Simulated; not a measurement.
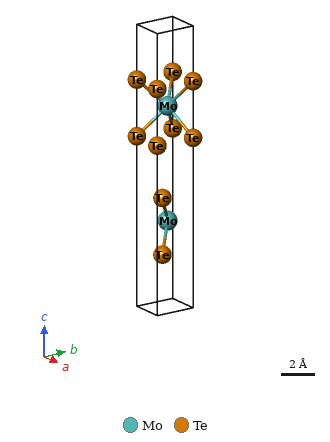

*The input geometry (ball-and-stick view of the cell of the calculation, with the vacuum cut short, seen slightly off an axis).*

Near neighbours in the crystal (not all of them lie inside the picture): Mo has 6 Te at 2.72 Å; Te has 3 Mo at 2.72 Å.

# Wannier-function calculation of MoTe2 (part 1 of 2)

- system: MoTe2 (slab, 6 atoms in the cell)
- method: maximally localised Wannier functions of r2SCAN bands, plane waves, PAW, no spin polarisation

The geometry comes from this level: r2scan-rvv10. It belongs to a series of runs on one base structure; here: all s p, disentangled.

The program's output:
```
Mo: the file doesn't list 5p, so it is added from the neutral free atom; the dataset's partial waves leave at most 1.8e-3 of an orbital's norm unspanned inside its sphere
scf.n_extra_bands = 24 over 46 filled bands (N_el = 92.0): the run solves 70 bands
Engine: dft, x86_64-unknown-linux-gnu
Pseudopotentials: kind: paw
Pseudopotential: Mo, paw, valence charge 14, recommended cutoff 500 eV (meta_gga), Mo.paw
Pseudopotential: Te, paw, valence charge 16, recommended cutoff 500 eV (meta_gga), Te.paw
Functional definition: r2SCAN
  parameter k0 = 0.174
  parameter k1 = 0.065
  parameter a1 = 4.9479
  exchange = r2scan_x(k0 = k0, k1 = k1, a1 = a1)
  correlation = r2scan_c
Crystal: 6 atoms, lattice volume = 494.927 Å³
Basis set: ecut = 500 eV, 12695 PW (Γ), exchange–correlation on 108×108×1440 points (64 copies of the dense FFT grid, shifted against one another)
Bands: 70, of which v1, the nominal top of the filled ones, is band 46 counted from 1 (45 counted from 0)
Symmetry: 12 space group operations
Space group: P-3m1 (ITA 164), of the structure as read, at distance tolerance 7.9e-5 Å
k-points: 7 of 36
Non-local potential: Mo, projectors of the file, l = 0: 3, l = 1: 2, l = 2: 2, l = 3: 1
Non-local potential: Te, projectors of the file, l = 0: 2, l = 1: 2, l = 2: 2, l = 3: 2
PAW form: soft (Blöchl's): semilocal exchange-correlation on the pseudo side does not see the compensation charge
PAW frozen core: Mo, regenerated for the run's functional (the file was generated under x = pbe(κ = 0.804, μ = 0.2195149727645171), c = pbe(β = 0.06672455060314922))
PAW frozen core: Te, regenerated for the run's functional (the file was generated under x = pbe(κ = 0.804, μ = 0.2195149727645171), c = pbe(β = 0.06672455060314922))
PAW one-centre angular grid: Mo, 590 points (default); XC on 160 Gauss nodes
PAW one-centre angular grid: Te, 590 points (default); XC on 160 Gauss nodes
Initial density: superposition of atomic densities (neutral atoms: chi_scale 0, normalization atom), corrected by the library's trained network
Initial wavefunctions: pseudopotential atomic-orbital guess
Functional: x = r2scan, c = r2scan; τ floored in thin density (d = 2e-4 eV/Å³)
SCF iter   1: F=—  HF=-37916.144769 eV  |F-HF|=—  |Δ(HF+E_count)|=         —  Δρ=4.35e-3  dr2=2.01e-1  dr2_τ=3.75e-2  ethr=1.77e-3  ⟨swp⟩=7.3  Hψ=2095  notcnv=0  defer=150
preconditioner: auto → Resta (q_TF=auto, 2.061 Å⁻¹)  ε∞=1.8  [insulator: Δε(μ)=1.141 eV  Ē_g=11.081 eV  n_scr=46 (ndim 8)  ℏωp=10.0 eV  f_vac=0.676  ε∞_Penn≈1.8  vacuum switching on, ρ_ref=8.9e-3 e/Å³]
SCF iter   2: F=—  HF=-37916.264318 eV  |F-HF|=—  |Δ(HF+E_count)|=   1.20e-1  Δρ=5.32e-3  dr2=6.85e-1  dr2_τ=2.77e-2  ethr=2.18e-4  ⟨swp⟩=4.7  Hψ=1094  notcnv=0  defer=154  recentre
SCF iter   3: F=—  HF=-37916.194751 eV  |F-HF|=—  |Δ(HF+E_count)|=   6.96e-2  Δρ=2.35e-3  dr2=2.63e-2  dr2_τ=4.67e-4  ethr=2.18e-4  ⟨swp⟩=4.1  Hψ=633  notcnv=0  defer=154
SCF iter   4: F=—  HF=-37916.207348 eV  |F-HF|=—  |Δ(HF+E_count)|=   1.26e-2  Δρ=1.10e-3  dr2=4.05e-2  dr2_τ=6.40e-4  ethr=2.86e-5  ⟨swp⟩=4.4  Hψ=743  notcnv=0  defer=154
SCF iter   5: F=—  HF=-37916.205416 eV  |F-HF|=—  |Δ(HF+E_count)|=   1.93e-3  Δρ=3.44e-4  dr2=7.50e-4  dr2_τ=6.37e-5  ethr=2.86e-5  ⟨swp⟩=3.6  Hψ=542  notcnv=0  defer=154
SCF iter   6: F=—  HF=-37916.205209 eV  |F-HF|=—  |Δ(HF+E_count)|=   2.07e-4  Δρ=1.49e-4  dr2=6.72e-5  dr2_τ=1.06e-5  ethr=8.15e-7  ⟨swp⟩=4.9  Hψ=1044  notcnv=0  defer=154
SCF iter   7: F=—  HF=-37916.205369 eV  |F-HF|=—  |Δ(HF+E_count)|=   1.60e-4  Δρ=5.13e-5  dr2=6.72e-6  dr2_τ=2.70e-7  ethr=7.30e-8  ⟨swp⟩=3.0  Hψ=743  notcnv=0  defer=152
SCF iter   8: F=—  HF=-37916.205383 eV  |F-HF|=—  |Δ(HF+E_count)|=   1.33e-5  Δρ=1.30e-5  dr2=4.57e-7  dr2_τ=2.81e-8  ethr=7.30e-9  ⟨swp⟩=3.1  Hψ=776  notcnv=0  defer=152
SCF iter   9: F=-37916.205384 eV  HF=-37916.205384 eV  |F-HF|=3.64e-11  |Δ(HF+E_count)|=   1.48e-6  Δρ=2.45e-6  dr2=3.88e-8  dr2_τ=1.94e-9  ethr=1.09e-10  ⟨swp⟩=30.3  Hψ=4991  notcnv=0
SCF 1 converged in 9 iterations: F = -37916.205384 eV  dr2 = 3.88e-8
  greatest PAW one-centre occupation: 0.997 electrons in one spin orbital (limit 2), on the Te atom at site 5 (counted from 0), in its partial waves of l = 2
NSCF: frozen V_eff on 31 k-points
NSCF: frozen V_eff on 10 k-points
the Wannier pass solved 10 of the 36 points of its mesh, and has the states at the others by symmetry: states obtained by the crystal's operations at points that were solved too leave a residual of 1.41e-12 eV (read by the count's bands and the next), within 6.67e-6 eV
NSCF: frozen V_eff on 10 k-points
the Wannier pass solved 10 of the 36 points of its mesh, and has the states at the others by symmetry: states obtained by the crystal's operations at points that were solved too leave a residual of 1.44e-12 eV (read by the count's bands and the next), within 6.67e-6 eV
NSCF: frozen V_eff on 10 k-points
the Wannier pass solved 10 of the 36 points of its mesh, and has the states at the others by symmetry: states obtained by the crystal's operations at points that were solved too leave a residual of 1.44e-12 eV (read by the count's bands and the next), within 6.67e-6 eV
WARN: The output density's exchange-correlation potential varies sharply where the density is thin. Do not read a vacuum level from v_tot or v_xc, or from such a field of the output density. On a cell that repeats whose density bears no net charge and no dipole along the vacuum's axis use v_es (v_loc + v_h of the components); under efield.dipole_correction with no amplitude use v_es + v_field, which holds any external_charges[].barrier, or the levels of the report's work_function block, which leave it out; under a non-zero efield.amplitude the vacuum is tilted and has no level; on a cell that repeats and bears such a dipole with no correction it is tilted too, and efield.dipole_correction with no amplitude gives each side of its ramp a level where efield: is served; in a cell that repeats whose density bears a net charge (total_charge, or a fill off its count) it is curved and has none; of a slab under crystal.periodic whose density bears no net charge use v_es, which has a level on each side, short of where the two are joined; of another it falls or rises all the way out and has none; of a slab beside external_charges read slab_vacuum_level instead, which it has where they leave it neutral. The grid or the basis barely resolves most such structure, and the values can differ between equally converged runs; as a rule a tighter scf.convergence.dr2_threshold does not remove it. Where the density itself ripples (under the LDA too) a higher basis.ecutwfc lessens it. The files hold the spikes' plane waves up to the density's cutoff. Files: v_tot_of_output_density and the like, and their columns of v_z.tsv (output.write_potential); v_xc_of_output_density and the like, and their columns of v_comp_z.tsv (output.write_potential_components). Measured: with its Gaussian average of σ = 0.25 Å subtracted twice, the exchange-correlation potential is over 0.1 eV at 2586 of the grid points where the equally averaged density (valence and model cores) is under 1e-3 e/Å³, and 0.348 eV at the most among them, at an averaged density of 6.2e-4 e/Å³. The input density's (outcome.potential() and, of a run that writes arrays, v_tot and v_xc) is over 0.1 eV, so measured, at 1070 points of its own thin density, 0.378 eV at the most. See output.write_potential in the manual, Limitations
SCF converged after 9 iterations
Free energy (F): -37916.205384 eV
Harris-Foulkes:  -37916.205384 eV  (|F-HF|=3.64e-11)
Internal energy: -37916.205384 eV  (E = F + TS)
E sigma→0 (E₀):  -37916.205384 eV
Fermi energy:    -5.035035 eV
--- Per-component energies (eV) ---
  E_band       = -2804.801123
  E_kinetic    = 1605.107226
  E_local      = -488394.383916  (includes V_loc(G=0)·N_el)
  E_nonlocal   = -953.563708
  E_hartree    = 243847.221686
  E_xc         = -818.281271
  E_vxc        = -959.808048  (∫ρ·V_xc dr)
  E_paw        = -25182.400048  (= ΣΔE_a)
  E_vpaw       = -1857.852464  (= ΣTr[D̂ρ^β])
  E_aug_tail   = -0.000150  (compensation charges beyond the density's cutoff)
  E_vtau       = 61.289577  (kinetic-family band-sum trace: ∫τ·v_τ [+ j·A + Jᵃ·Aᵃ] dr)
  E_ewald      = 231979.397783
  E_core_change = 0.697015  (= ΣΔE_core)
  E_smearing   = -0.000000  (= −TS)
  E_closure    = 0.000000  (closes the sum)
  Σ components = -37916.205384   (vs F -37916.205384, Δ=0.00e0)
--- Band table (eV; the first three rows and the last of 7) ---
  k-point 0: bands = ["-67.6879", "-67.6879", "-42.4747", "-42.4747", "-42.4746", "-42.4746", "-42.4561", "-42.4561", "-42.4560", "-42.4560", "-42.3984", "-42.3984", "-42.3982", "-42.3982", "-42.3831", "-42.3831", "-42.3830", "-42.3830", "-42.3697", "-42.3690", "-42.3566", "-42.3564", "-41.1050", "-41.1050", "-40.9650", "-40.9650", "-40.9650", "-40.9650", "-18.2644", "-18.1670", "-17.2431", "-17.0894", "-10.5446", "-10.0618", "-7.3555", "-6.8502", "-6.8502", "-6.8440", "-6.8440", "-6.3788", "-6.0339", "-6.0339", "-6.0301", "-6.0301", "-5.6313", "-5.0931", "-1.8782 (-1.8782°)", "-1.8782 (-1.8782°)", "-1.7988 (-1.7988°)", "-1.7988 (-1.7988°)", "-1.5450 (-1.5450°)", "-1.5450 (-1.5450°)", "-1.4947 (-1.4947°)", "-1.4947 (-1.4947°)", "-0.1765 (-0.1926°)", "-0.1397 (-0.1604°)", "0.7493", "0.8080", "1.5445", "1.7265", "2.3173", "2.3667", "3.0041", "3.7033", "3.8715", "4.2485", "4.6234", "4.6240", "4.6240", "4.6615"]
  k-point 1: bands = ["-67.6855", "-67.6855", "-42.4707", "-42.4706", "-42.4685", "-42.4684", "-42.4628", "-42.4628", "-42.4506", "-42.4506", "-42.4009", "-42.4007", "-42.4002", "-42.3999", "-42.3914", "-42.3913", "-42.3837", "-42.3836", "-42.3673", "-42.3668", "-42.3536", "-42.3534", "-41.0828", "-41.0828", "-41.0020", "-41.0020", "-40.9711", "-40.9711", "-17.8712", "-17.7757", "-16.9677", "-16.8263", "-10.1382", "-9.6690", "-7.7780", "-7.6575", "-7.6315", "-7.3052", "-6.5464", "-6.5309", "-6.5020", "-6.4883", "-6.1772", "-5.7930", "-5.6704", "-5.3111", "-2.9846", "-2.8043", "-2.7081", "-2.4845", "-2.2934", "-2.1934", "-1.5997", "-1.4887 (-1.4887°)", "0.2867 (0.2687°)", "0.3160 (0.2940°)", "1.2050", "1.2530", "2.1813", "2.5429", "2.9147", "2.9744", "3.3165", "3.3964", "3.4973", "3.8191", "4.0871", "4.7950", "4.9347", "5.6226"]
  k-point 2: bands = ["-67.6808", "-67.6808", "-42.4804", "-42.4803", "-42.4613", "-42.4612", "-42.4566", "-42.4565", "-42.4398", "-42.4397", "-42.4066", "-42.4062", "-42.4057", "-42.4053", "-42.4001", "-42.4000", "-42.3848", "-42.3846", "-42.3635", "-42.3632", "-42.3475", "-42.3473", "-41.0755", "-41.0755", "-41.0398", "-41.0398", "-40.9834", "-40.9834", "-16.8717", "-16.7914", "-16.2800", "-16.1790", "-9.7908", "-9.6836", "-9.0505", "-8.8878", "-8.7787", "-8.6247", "-7.2364", "-7.2098", "-6.8752", "-6.3648", "-6.0767", "-5.9248", "-5.8710", "-5.8276", "-3.5726", "-3.2790", "-3.2460", "-3.1752", "-2.3435", "-1.8314", "-1.3363", "-1.1580", "0.7469 (0.7469°)", "1.0873 (1.0870°)", "1.3288 (1.3263°)", "1.5475 (1.5420°)", "1.8224", "1.9610", "2.2196", "2.4227", "2.7885", "3.0512", "3.7448", "3.8633", "3.9646", "4.3484", "5.1911", "5.3458"]
```

Cost: the run behind this (6 atoms in its input) took 2.5 min on 4 threads of Intel Xeon Platinum 8259CL (Skylake/Cascade Lake), with a peak memory of 2.7 GiB. Command: `dft run input.yaml --threads 4 --pin off --max-ram 5529MiB --backend cpu --events-out ev --progress --plain --runs-dir out`. The host was shared, and the program was a development build.
